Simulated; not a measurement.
# Redistribution: C3H9Sb + C3H7Cl → C2H7Sb + C4H9Cl

Species: C3H9Sb `C[CH](C)[SbH2]`, singlet; C3H7Cl (2-chloropropane) `CC(C)Cl`, singlet; C2H7Sb `C[CH2][SbH2]`, singlet; C4H9Cl (2-chlorobutane) `CCC(C)Cl`, singlet. The partners trade CH3 for H; both sit on C, so the bond types are kept.

Shapes, held fixed at every level: PBE0-D4/def2-TZVP. Flexible molecules stand in one conformer, not always the lowest. Programs: an electronic-structure code. The zero-point and thermal change to 298 K, harmonic and unscaled (PBE0-D4/def2-TZVP), is +0.8 kJ/mol.

| level | kind | ΔH(298 K) (kJ/mol) | less CCSD(T)/def2-TZVPP |
| --- | --- | --- | --- |
| HF/def2-SVP | Hartree–Fock | -6.6 | -6.8 |
| SPW92/def2-TZVPP | LDA | -1.3 | -1.5 |
| PBE0-D4/def2-TZVPP | global hybrid | -1.5 | -1.7 |
| wB97M-V/def2-TZVPP | range-separated hybrid | -2.0 | -2.2 |
| B2PLYP/def2-TZVPP | double hybrid | -1.4 | -1.6 |
| MP2/def2-SVP | perturbation theory | -0.3 | -0.5 |
| CCSD/def2-SVP | coupled cluster or CI | -2.3 | -2.5 |
| CCSD(T)/def2-TZVPP | coupled cluster or CI | +0.2 | 0.0 |

The highest level, CCSD(T)/def2-TZVPP, gives ΔH(298 K) = +0.2 kJ/mol; the levels span -6.6 to +0.2. That is about zero within the method's error. They disagree on the sign: 1 of 8 are positive. The column of differences is taken from that level and isn't an error. No measured value is set beside it here. For atoms past krypton def2 sets carry core potentials with scalar relativity. Outer-core shells of Sb are correlated in most correlated rows, in sets that cover them unevenly.

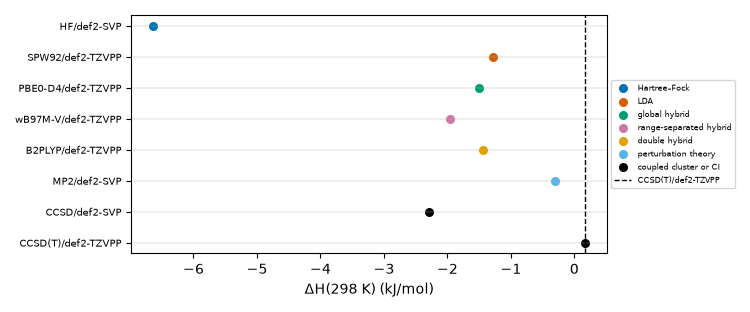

The values of the table, level by level.

Timing: 28 timed runs behind this (inputs of 10 to 14 atoms) needed 0.85 s to 6.8 min of wall time each (median 6.8 s), on 2 to 4 threads of Arm Neoverse V1 or Arm Neoverse V2 (where recorded). For example: PBE0-D4/def2-TZVPP single point (4 runs), 1.9 to 4.1 s each; CCSD(T)/def2-TZVPP single point (4 runs), 1.8 to 6.8 min each. This isn't a like-for-like benchmark. Some hosts were shared, and the program was a development build.
